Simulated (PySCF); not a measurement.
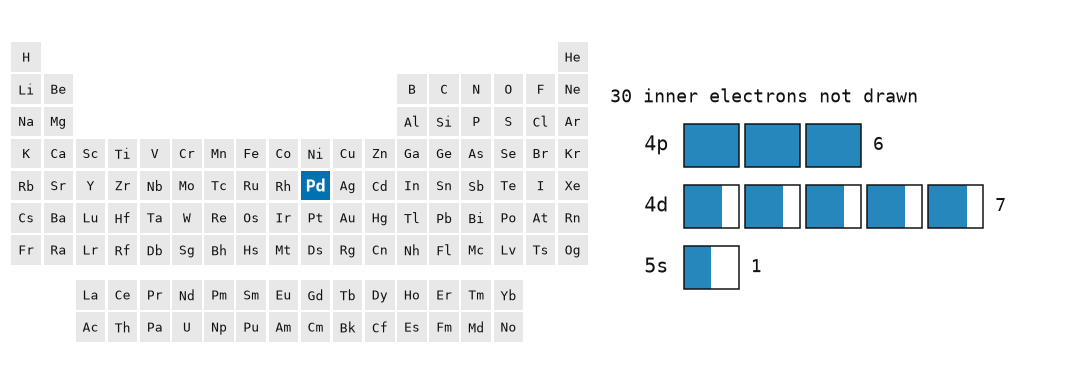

Figure 1. Left, the place of palladium in the periodic table; right, the outer shells of the nominal configuration: a box for each of the 2l + 1 orbitals, shaded by the share of the shell that is filled, with the electron count at the right.

**Pd²⁺: atomic calculation**

- system: Pd²⁺, configuration 1s2 2s2 2p6 3s2 3p6 3d10 4s2 4p6 4d7 5s1, multiplicity 5.
- method: unrestricted PBE, x2c-QZVPPall, spin-free X2C-1e, Gaussian nucleus (PySCF)

## Input
```python
from pyscf import gto, scf, dft, mp, cc
import basis_set_exchange as bse
mol = gto.M(atom="Pd 0 0 0", charge=2, spin=4, symmetry="D2h",
            basis=gto.basis.parse(bse.get_basis("x2c-QZVPPall", elements=["Pd"], fmt="nwchem", header=False)),
            nucmod="G")
mf = dft.UKS(mol, xc="PBE").sfx2c1e()
mf.irrep_nelec = {'Ag': (9, 7), 'B1g': (2, 2), 'B2g': (2, 1), 'B3g': (2, 1), 'B1u': (3, 3), 'B2u': (3, 3), 'B3u': (3, 3)}
mf.kernel()
```

The script is an equivalent of what the driver set up; the driver started from orbitals of its own, so the log can be shorter than this script's would be, and it computed the properties (radii, ⟨L²⟩, response) afterwards. It held the occupations shell by shell, which the script's counts by irreducible representation don't always enforce.

Hardware: 1 CPU thread, shared host.

Launched within a batch (the task file carries these settings):
```bash
OMP_NUM_THREADS=1 python <driver script> TASK.json OUT
```

## Output (extracts)
```
damping factor = 0
level_shift factor = 0
DIIS = <class 'pyscf.scf.diis.CDIIS'>
diis_start_cycle = 1
diis_space = 10
diis_damp = 0
SCF conv_tol = 1e-09
SCF conv_tol_grad = None
number electrons alpha = 24  beta = 20
XC functionals = PBE
    J. P. Perdew, K. Burke, and M. Ernzerhof.,  Phys. Rev. Lett. 77, 3865 (1996)
    J. P. Perdew, K. Burke, and M. Ernzerhof.,  Phys. Rev. Lett. 78, 1396 (1997)
    J. P. Perdew, K. Burke, and M. Ernzerhof.,  Phys. Rev. Lett. 77, 3865 (1996)
    J. P. Perdew, K. Burke, and M. Ernzerhof.,  Phys. Rev. Lett. 78, 1396 (1997)
cycle= 1 E= -5043.66066462448  delta_E= -0.0236  |g|= 0.0385  |ddm|= 0.399
cycle= 2 E= -5043.66070651152  delta_E= -4.19e-05  |g|= 0.017  |ddm|= 0.0254
cycle= 3 E= -5043.66071897143  delta_E= -1.25e-05  |g|= 0.00385  |ddm|= 0.007
cycle= 4 E= -5043.66072110719  delta_E= -2.14e-06  |g|= 0.000816  |ddm|= 0.00302
cycle= 5 E= -5043.66072122905  delta_E= -1.22e-07  |g|= 2.79e-05  |ddm|= 0.000634
cycle= 6 E= -5043.66072122922  delta_E= -1.66e-10  |g|= 1.47e-06  |ddm|= 3.34e-05
converged SCF energy = -5043.66072122922  <S^2> = 6.0007281  2S+1 = 5.0002912
```

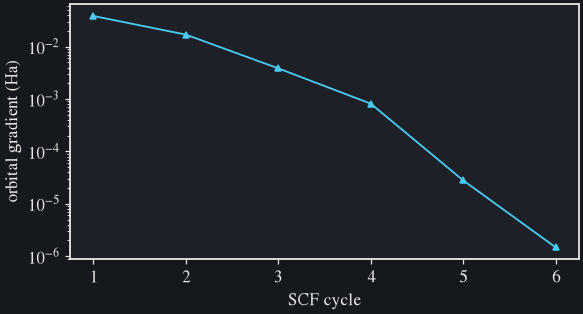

Figure 2. Convergence: orbital gradient against the SCF cycle. The residual falls at every step. It goes from 0.038 to 1.5×10⁻⁶ in 6 steps.

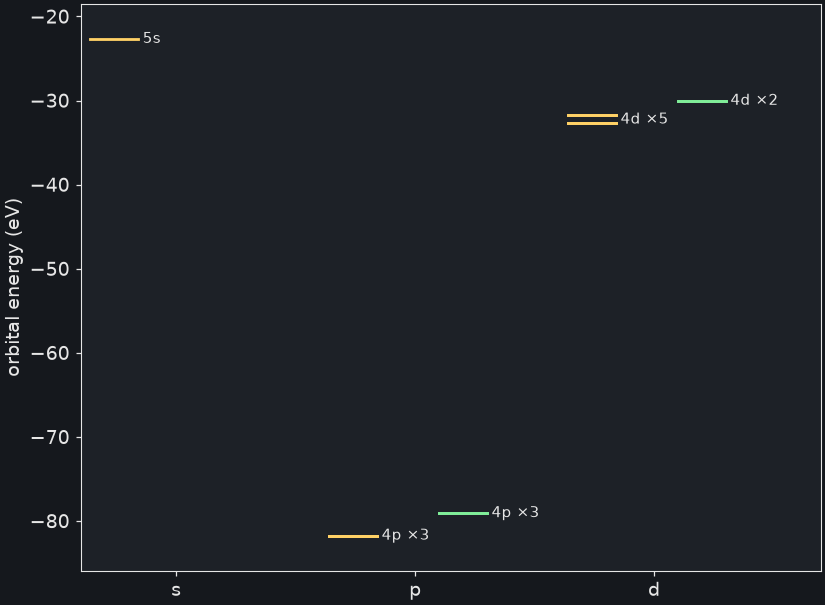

Figure 3. Orbital energies of the mean field, from the top down to −81.8 eV, by angular momentum, α spin at the left of each column and β at the right; ×n counts the orbitals under one label. Empty levels that the record names by l alone aren't drawn. The highest filled orbital is 5s α at −22.7 eV, the lowest empty one d β at −29.1 eV.

## Results in brief

- outcome: converged
- total energy: −5043.6607 hartree
- ⟨S²⟩: 6.001
- ⟨L²⟩: 12.01
- SCF iterations: 6
- CPU time: 2.1 s (integrals apart)

## Remarks

This is not the ground configuration of the species.
